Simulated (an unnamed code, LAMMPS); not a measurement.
# A ladder of settings on Mg2+ triflate in trimethyl phosphate and diglyme at 380 K (131 atoms), part 3 of 4

One fixed geometry of Mg2+ triflate in trimethyl phosphate and diglyme at 380 K (131 atoms) is solved on a ladder of settings. A setting counts as converged where the r.m.s. difference of forces stays under 1 % of the r.m.s. force.

unnamed code; Kohn-Sham DFT, PBE+D3(BJ), PAW (set soft_2), plane waves.

The cell: 26 C, 28 O, 64 H, 4 P, 2 S, 6 F and 1 Mg. The network of contacts between molecules at the start is that of the classical potential that made the cell. The density was typed from a rule of thumb and may lie off the real one at this temperature. Sampling is at Γ alone, for a cell whose shortest periodic width is 12 Å.

So far. Step 8 (Accuracy high): Forces differ from the reference by 0.011 meV/Å r.m.s., 0.001 % of their size, well within a tolerance of 1 %. Step 9 (JTH PAW set (1500 eV)): Forces differ from the reference by 31 meV/Å r.m.s., 2.9 % of their size; the pressure by +0.021 GPa and the gap by +0.0072 eV. It took 71 s and 16 cycles; the reference's time can't be set against it, since the two runs asked for unlike analyses.

### Step 10. Functional r2SCAN+D3(BJ) (500 eV)

The meta-GGA r2SCAN uses the kinetic energy density as well as the density and its gradient. Besides, the parameters of the dispersion term change with the functional and the cutoff goes from 420 to 500 eV.

This step: Kohn-Sham DFT, r2SCAN+D3(BJ), PAW (set soft_2), plane waves (unnamed code).

input.yaml

```yaml
crystal:
  lattice:
    - [11.73759, 0.0, 0.0]
    - [0.0, 11.73759, 0.0]
    - [0.0, 0.0, 11.73759]
  atoms:
    [... the 131 atom lines of step 3 ...]
kpoints:
  mp_grid: { grid: [1, 1, 1] }
hamiltonian:
  xc: r2scan
  dispersion: d3bj
scf:
  occupations: { method: fixed }
output:
  forces: true
  stress: true
  populations: intrinsic
  dos:
    method: { smearing: { sigma: 0.15 } }
    de: 0.1
    projected: { site_lists: { C: [C], F: [F], H: [H], Mg: [Mg], O: [O] } }
  eigenvalues: true
```

Started as:

```
$ dft run input.yaml --threads 8 --pin off --max-ram 15872MiB --backend cpu --events-out ev --progress --plain --runs-dir out
```

Numbers of over 12 decimals in the logs are rounded to 6 here.

The program printed:

```text
Warning: the engine holds no damping parameters fitted to this dispersion correction and functional, so the run takes those fitted to r2scan beside the three-body term, which d3bj leaves out (hamiltonian.dispersion, under Limitations)
[...]
Crystal: 131 atoms, lattice volume = 1617.100 Å³
Basis set: ecut = 500 eV, 40843 PW (Γ), exchange–correlation on 360×360×360 points (64 copies of the dense FFT grid, shifted against one another)
Bands: 341, of which v1, the nominal top of the filled ones, is band 210 counted from 1 (209 counted from 0)
Symmetry: 1 space group operations
[...]
k-points: 1
[...]
SCF iter   1: F=—  HF=-35114.352108 eV  |F-HF|=—  |Δ(HF+E_count)|=         —  Δρ=8.40e-3  dr2=1.27e0  dr2_τ=9.11e0  ethr=1.77e-3  ⟨swp⟩=5.0  Hψ=1288  notcnv=0  defer=126
[...]
SCF iter  10: F=—  HF=-35113.171958 eV  |F-HF|=—  |Δ(HF+E_count)|=   5.96e-6  Δρ=4.04e-6  dr2=3.06e-7  dr2_τ=3.20e-8  ethr=3.47e-10  ⟨swp⟩=3.0  Hψ=411  notcnv=0  defer=129
SCF iter  11: F=-35113.171960 eV  HF=-35113.171960 eV  |F-HF|=3.62e-7  |Δ(HF+E_count)|=   1.56e-6  Δρ=1.26e-6  dr2=3.65e-8  dr2_τ=3.15e-9  ethr=2.38e-11  ⟨swp⟩=19.0  Hψ=2829  notcnv=0
SCF 1 converged in 11 iterations: F = -35113.171960 eV  dr2 = 3.65e-8
[...]
SCF converged after 11 iterations
Free energy (F): -35113.171960 eV
[...]
Internal energy: -35113.171960 eV  (E = F + TS)
E sigma→0 (E₀):  -35113.171960 eV
Fermi energy:    -0.687487 eV
[...]
Σ components = -35113.171960   (vs F -35113.171960, Δ=0.00e0)
--- Forces (eV/Å), atoms counted from 1 ---
  atom   1  C     -0.30360786     1.43589428    -0.77970991
  atom   2  O      0.36801389     0.88768789     1.33280274
  atom   3  C      0.26253026    -0.94762496     0.84340259
  atom   4  C     -1.02191502    -1.14836050    -0.30067951
[...]
atom 131  Mg    -0.13860333    -0.59369303     0.20555869
  max |Σ_I F_I| component: 2.15e-4 eV/Å
--- Stress (GPa, compression-positive) ---
       -1.060885      -0.286758      -0.842239
       -0.286758      -2.306895      -0.291150
       -0.842240      -0.291152      -2.367769
  P = ⅓ Tr σ = -1.9119 GPa (-19.119 kbar)
--- Band table (eV) ---
[...]
--- intrinsic populations: 131 sites ---
  site symbol       q [e]
     0      C      4.2817
     1      O      6.4244
     2      C      4.1187
[...]
130     Mg      8.3657
  spilling = 0.000000 (of n_electrons = 420.000000)
```

The job ended after 16 s (8 threads of Intel Xeon 6975P-C (Granite Rapids), shared host; peak memory 4.5 GiB; 2 min of CPU time).

Notices of the run: dispersion damping borrowed.

Forces differ from the reference by 211 meV/Å r.m.s., 20 % of their size; the pressure by -2.1 GPa and the gap by +0.70 eV. It took 16 s and 11 cycles; the reference's time can't be set against it, since the two runs asked for unlike analyses.

### Step 11. Support functions high

With localised support functions most steps grow linearly with size, though the diagonalisation grows faster unless the density matrix is cut; this run measures error and cost at this size. Besides, the program derives a nominal cutoff of 795 eV for this run, against the reference's 420.

This step: Kohn-Sham DFT, PBE+D3(BJ), PAW (set soft_2), localised support functions (high) (unnamed code).

input.yaml, the sections that differ from step 10:

```yaml
hamiltonian:
  xc: pbe
  dispersion: d3bj
scf:
  occupations: { method: fixed }
  eigensolver: { kind: { support_functions: { accuracy: high } } }
  max_iter: 150
output:
  forces: true
  stress: true
  populations: true
  dos:
    method: { smearing: { sigma: 0.08 } }
    de: 0.1
    projected: { site_lists: { C: [C], F: [F], H: [H], Mg: [Mg], O: [O] } }
  eigenvalues: true
# crystal, kpoints: as in step 10
```

The program printed:

```text
Warning: scf.eigensolver.kind.support_functions: disabling space-group detection — the functions' gradient is summed over unrotated k-points, so no spatial operation reduces the k-mesh or symmetrises the density; time reversal is kept, so that k and −k are solved as one point where they differ and the mesh holds both, and exact exchange and, on two spinor components, a DFT+U term hold to it where the run has them: [...]
Warning: basis.ecutwfc = 795 eV, auto-derived: no grid that the accuracy of the support functions lays serves the files at the lower one that their records recommend; a deck with other species or settings can derive another value
settings of this run that can trade accuracy for cost: scf.eigensolver.kind.support_functions [...]
[...]
Crystal: 131 atoms, lattice volume = 1617.100 Å³
Basis set: ecut = 795 eV, 82201 PW (Γ), exchange–correlation on 250×250×250 points (8 copies of the dense FFT grid, shifted against one another)
Bands: 252, of which v1, the nominal top of the filled ones, is band 210 counted from 1 (209 counted from 0)
Symmetry: 1 space group operations
k-points: 1
[...]
SCF iter   1: F=—  HF=-35113.794605 eV  |F-HF|=—  |Δ(HF+E_count)|=         —  Δρ=1.93e-1  dr2=1.40e3  ethr=1.00e-1
[...]
SCF iter  23: F=—  HF=-35029.593953 eV  |F-HF|=—  |Δ(HF+E_count)|=   2.37e-4  Δρ=7.20e-7  dr2=2.33e-8  ethr=1.10e-11  κ⁻¹=1.5e-4(r=7)
SCF iter  24: F=-35029.594122 eV  HF=-35029.594122 eV  |F-HF|=1.21e-9  |Δ(HF+E_count)|=   1.69e-4  Δρ=3.65e-7  dr2=5.67e-9  ethr=5.55e-12
SCF 1 converged in 24 iterations: F = -35029.596479 eV  dr2 = 5.67e-9
[...]
output.dos: on the support functions the solved levels are converged up to 5.915 eV from the Fermi level, so that the curves end at 5.375 eV, below the run's highest bands: a larger scf.n_extra_bands or scf.max_iter (beside forces or a stress its default or more) can extend them
SCF converged after 24 iterations
[...]
Free energy (F): -35029.596479 eV
[...]
Internal energy: -35029.596479 eV  (E = F + TS)
E sigma→0 (E₀):  -35029.596479 eV
Fermi energy:    -0.271029 eV
[...]
Σ components = -35029.596479   (vs F -35029.596479, Δ=0.00e0)
--- Forces (eV/Å), atoms counted from 1 ---
  atom   1  C     -0.32116701     1.44513550    -0.75235322
  atom   2  O      0.26391284     1.00516552     1.41796993
  atom   3  C      0.17021560    -0.91137018     0.80249625
  atom   4  C     -0.95992891    -1.00477024    -0.40272568
[...]
atom 131  Mg    -0.12547973    -0.62257467     0.14643039
  max |Σ_I F_I| component: 7.59e-4 eV/Å
--- Stress (GPa, compression-positive) ---
        0.892976      -0.260475      -0.827725
       -0.260474      -0.199939      -0.344421
       -0.827725      -0.344422      -0.345100
  P = ⅓ Tr σ = 0.1160 GPa (1.160 kbar)
--- Band table (eV) ---
[...]
--- Löwdin populations: 131 sites ---
  site symbol       q [e]
     0      C      4.2155
     1      O      6.3501
     2      C      4.0625
[...]
130     Mg      8.3819
  spilling = 0.015605 (of n_electrons = 420.000000)
[...]
```

It took 4.3 min on 8 threads; peak memory 14 GiB; 33 min of CPU time.

The program notes that the band table was not solved further than the SCF left it, no search for missed states was made and it switched symmetry off.

Keys that differ from the reference: support_functions.accuracy = "high" and scf.max_iter = 150.

Forces differ from the reference by 5.2 meV/Å r.m.s., 0.50 % of their size, within a tolerance of 1 %; the energy by -4.7 meV/atom and the pressure by -0.030 GPa. It took 4.3 min and 24 cycles; the reference's time can't be set against it, since the two runs asked for unlike analyses.

### Step 12. Cost against change

Differences are against the plane-wave reference (Kohn-Sham DFT, PBE+D3(BJ), PAW (set soft_2), plane waves), whose r.m.s. force component is 1.05 eV/Å. Energies are set beside the reference only for runs with its functional, potentials and electron count. The program adds a Pulay correction for the finite basis to its stress, so pressure follows the cutoff otherwise than in a code without one. Times are for 8 threads of Intel Xeon 6975P-C (Granite Rapids), shared host. The reference's time includes ELF and grids, which some other runs skip.

| run | Δ force, r.m.s. (meV/Å) | share of r.m.s. force (%) | Δ energy (meV/atom) | Δ pressure (GPa) | Δ gap (eV) | cycles | time | host memory (GiB) |
| --- | --- | --- | --- | --- | --- | --- | --- | --- |
| reference | - | - | - | - | - | 11 | 6 s | 2.1 |
| cutoff 350 eV | 23.3 | 2.23 | 35.8 | 0.0984 | -0.0016 | 11 | 4.7 s | 1.7 |
| cutoff 250 eV | 336 | 32.2 | 712 | 2.39 | -0.053 | 10 | 3.4 s | 1.2 |
| functional RPBE+D3(BJ) | 80.3 | 7.68 | - | 0.272 | -0.0466 | 11 | 6 s | 2.1 |
| functional PBE0+D3(BJ) | 313 | 30.0 | - | -2.95 | 2.46 | 18 | 75 s | 4.7 |
| accuracy high | 0.011 | 0.001 | 0 | 0 | 0 | 14 | 6.9 s | 2.2 |
| JTH PAW set (1500 eV) | 30.5 | 2.92 | - | 0.0207 | 0.0072 | 16 | 71 s | 12 |
| functional r2SCAN+D3(BJ) (500 eV) | 211 | 20.2 | - | -2.06 | 0.698 | 11 | 16 s | 4.5 |
| support functions high | 5.18 | 0.495 | -4.71 | -0.0296 | 0 | 24 | 4.3 min | 14 |

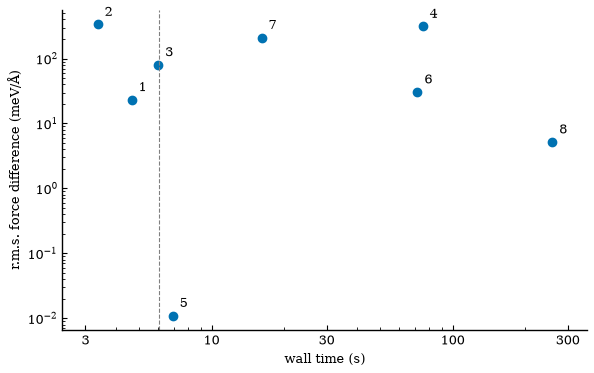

Force difference from the reference against wall time; the dashed line marks the reference's time. Points: 1 cutoff 350 eV; 2 cutoff 250 eV; 3 functional RPBE+D3(BJ); 4 functional PBE0+D3(BJ); 5 accuracy high; 6 JTH PAW set (1500 eV); 7 functional r2SCAN+D3(BJ) (500 eV); 8 support functions high.

### Step 13. The reference in detail

The comparisons rest on this run, so its electronic structure is set out here.

Neighbours are counted within 1.34 Å (H-C), 1.73 Å (O-C), 2.08 Å (O-P), 1.88 Å (O-S), 2.48 Å (O-Mg), 1.85 Å (C-C), 1.62 Å (C-F), 2.21 Å (C-S).

Length of the force by element and coordination:

| element | coordination | atoms | mean length of the force (eV/Å) | spread | least | most |
| --- | --- | --- | --- | --- | --- | --- |
| C | all | 26 | 2.02 | 0.934 | 0.819 | 4.80 |
| F | all | 6 | 1.12 | 0.510 | 0.458 | 1.95 |
| H | all | 64 | 1.18 | 0.687 | 0.270 | 3.75 |
| Mg | all | 1 | 0.653 | 0 | 0.653 | 0.653 |
| O | all | 28 | 2.00 | 0.941 | 0.315 | 3.98 |
| O | 1 | 8 | 2.05 | 1.04 | 0.831 | 3.98 |
| O | 2 | 16 | 2.07 | 0.862 | 0.315 | 3.62 |
| O | 3 | 4 | 1.60 | 0.930 | 0.737 | 3.15 |
| P | all | 4 | 2.05 | 0.757 | 0.765 | 2.66 |
| S | all | 2 | 2.83 | 0.298 | 2.53 | 3.13 |

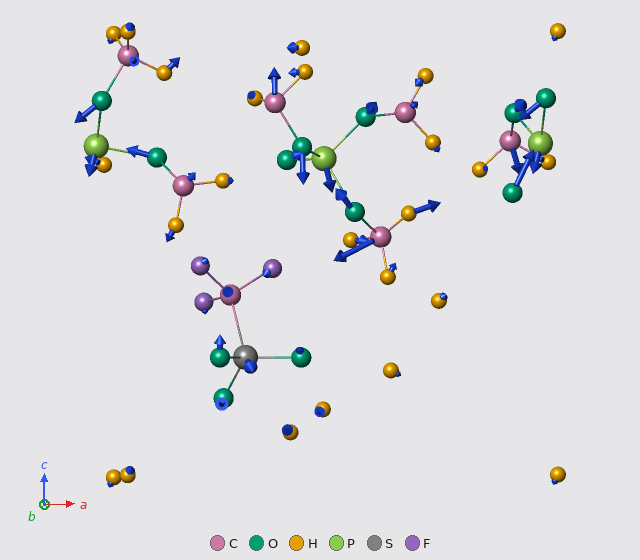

Forces as arrows; the longest in the cell is 4.80 eV/Å. Drawn is a slice 4 Å thick, seen along the normal of the ac plane. Bonds to atoms that aren't drawn are left out.

Löwdin charges by element and coordination (they lack the spilled electrons, 0.050 e an atom on average):

| element | coordination | atoms | mean charge (e) | spread | least | most |
| --- | --- | --- | --- | --- | --- | --- |
| C | all | 26 | -0.109 | 0.229 | -0.262 | 0.644 |
| F | all | 6 | -0.222 | 0.0155 | -0.247 | -0.196 |
| H | all | 64 | 0.200 | 0.0197 | 0.164 | 0.245 |
| Mg | all | 1 | 1.62 | 0 | 1.62 | 1.62 |
| O | all | 28 | -0.593 | 0.163 | -0.855 | -0.346 |
| O | 1 | 8 | -0.783 | 0.0119 | -0.800 | -0.765 |
| O | 2 | 16 | -0.544 | 0.131 | -0.855 | -0.346 |
| O | 3 | 4 | -0.405 | 0.0138 | -0.417 | -0.383 |
| P | all | 4 | 2.08 | 0.0331 | 2.03 | 2.12 |
| S | all | 2 | 2.27 | 0.0038 | 2.27 | 2.27 |

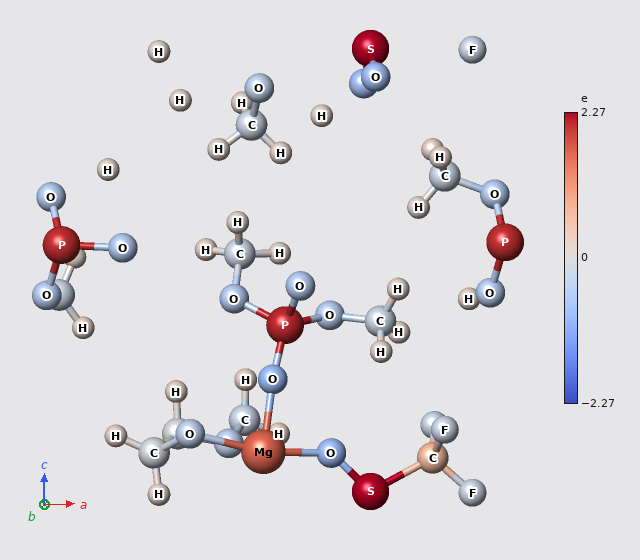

Atoms coloured by Löwdin charge. Drawn is a slice 4 Å thick, seen along the normal of the ac plane. Bonds to atoms that aren't drawn are left out.

States in the cell by windows of 1 eV, zero at the Fermi level; the larger projections on atomic orbitals stand beside the total:

| from (eV) | to (eV) | total | O p | C p | H s | F p |
| --- | --- | --- | --- | --- | --- | --- |
| -10 | -9 | 19.1 | 2.6 | 3.9 | 2.3 | 5.2 |
| -9 | -8 | 13.0 | 4.1 | 4.2 | 1.5 | 1.1 |
| -8 | -7 | 28.0 | 10.8 | 9.1 | 3.5 | 0.5 |
| -7 | -6 | 43.1 | 14.5 | 15.4 | 6.5 | 3.4 |
| -6 | -5 | 45.7 | 13.1 | 13.3 | 6.1 | 9.7 |
| -5 | -4 | 31.3 | 7.3 | 8.6 | 5.0 | 8.1 |
| -4 | -3 | 33.6 | 14.7 | 9.2 | 6.5 | 0.7 |
| -3 | -2 | 41.1 | 28.4 | 4.9 | 5.0 | 0.4 |
| -2 | -1 | 30.7 | 24.0 | 2.5 | 2.5 | 0.4 |
| -1 | 0 | 6.1 | 4.9 | 0.3 | 0.8 | 0.0 |
| 0 | 1 | 1.2 | 1.2 | 0.0 | 0.0 | 0.0 |
| 1 | 3 | 0.0 | 0.0 | 0.0 | 0.0 | 0.0 |
| 3 | 4 | 0.9 | 0.0 | 0.2 | 0.3 | 0.0 |
| 4 | 5 | 16.4 | 1.4 | 3.3 | 2.9 | 0.3 |

With fixed occupations the program's Fermi level is the highest filled level; weight inside the gap is the broadening of levels at its edges.

Between -26 and -10 eV lie 115 more states.

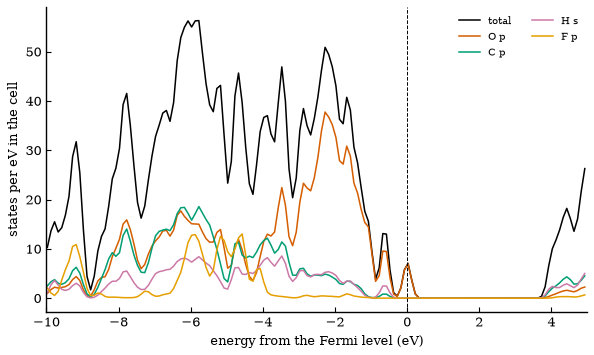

Total and projected density of states, with the broadening of the input.

Not all projections were asked for or kept, so they needn't add up to the total.

The levels nearest the highest filled one (over half full), pooled over k-points and spins:

| level less the highest filled one (eV) | occupation |
| --- | --- |
| -1.31 | 2 |
| -1.10 | 2 |
| -1.05 | 2 |
| -0.634 | 2 |
| -0.615 | 2 |
| 0 | 2 |
| 3.99 | 0 |
| 4.18 | 0 |
| 4.32 | 0 |
| 4.44 | 0 |
| 4.50 | 0 |
| 4.70 | 0 |

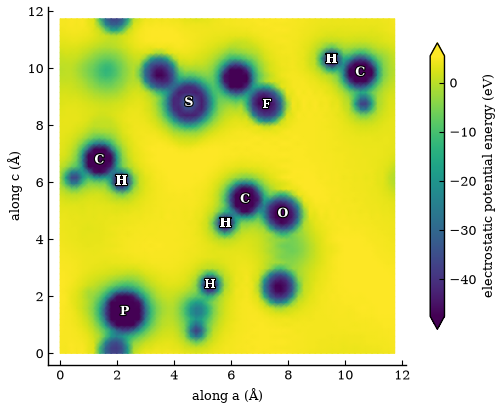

Electrostatic potential energy in the ac plane at fractional y = 0.441, with atoms of C and H and P and O and S and F within 0.2 Å of it. With pseudopotentials it is smooth inside the atoms' cores, unlike the true potential. The map starts off the cell's origin, so that atoms lie inside it.

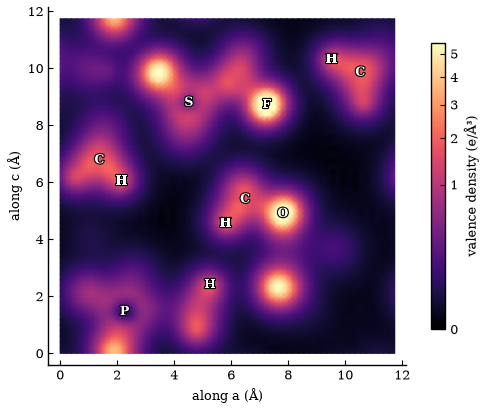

Valence density in the ac plane at fractional y = 0.441, with atoms of C and H and P and O and S and F within 0.2 Å of it. It is the smooth field of the valence electrons, not physical close to the nuclei. The map starts off the cell's origin, so that atoms lie inside it. The colour scale is stretched toward low values.

Mean Löwdin charges: C -0.11, F -0.22, H +0.20, Mg +1.62, O -0.59, P +2.08 e (they miss 1.6 % of the electrons, so they add up to more than the cell's charge).

(Part 3 of 4 ends here.)

[Logs are printed without paths, hosts, clocks, repeated set-up lines and the standing remarks that a program may print on its own settings, such as how far it seeks lower states.]

[Hosts, paths, dates, database ids (printed as entryN), source tags and the programs' standing remarks are cut or masked in the printed files.]
